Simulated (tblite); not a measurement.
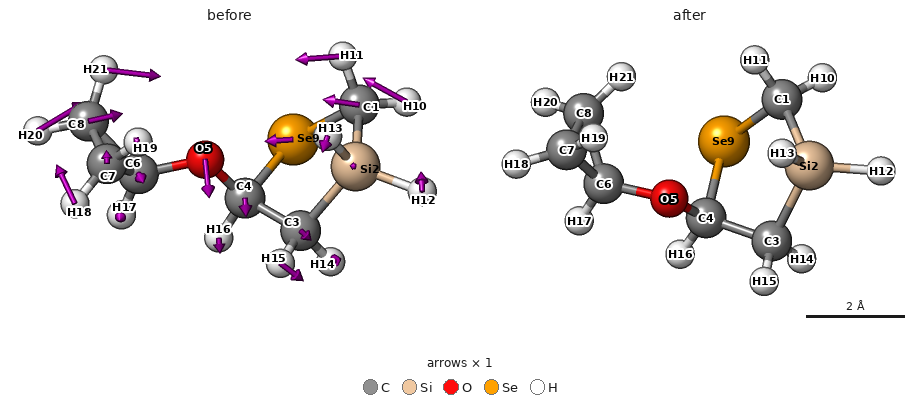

The structure of C6H12OSeSi before (left) and after (right) a relaxation, at one scale. The purple arrows give the displacements, at their true length.

Style: ball-and-stick. Shown face on.

These are results of GFN2-xTB geometry optimisation, gas phase in tblite 0.8.0, not measurements. 

**Summarise the run.**

The largest move after the best rigid fit is that of H20, 1.23 Å. Largest moves by element: H 1.23 Å, O 0.90 Å, C 0.78 Å, Se 0.60 Å, Si 0.13 Å. Some distances before and after: C1–Si2 1.842 → 1.915 Å, C4–Se9 1.955 → 2.013 Å, Si2–C3 1.847 → 1.904 Å, C8–H20 1.125 → 1.079 Å. Bond angles that change, for instance: C3–C4–O5 115.9° → 107.2°, C1–Se9–C4 100.4° → 92.3°, C3–C4–H16 106.4° → 114.3°. Among other motions, torsion angles change about O5–C6 by about 50°, C4–O5 by about 45°. After 139 geometry steps the energy has fallen by 0.883 eV.

The GFN2-xTB geometry optimisation behind this (21 atoms in its input) needed 2.4 s (wall time) on one thread of Arm Neoverse N1, with a peak memory of 0.18 GiB. The host was shared with other jobs.
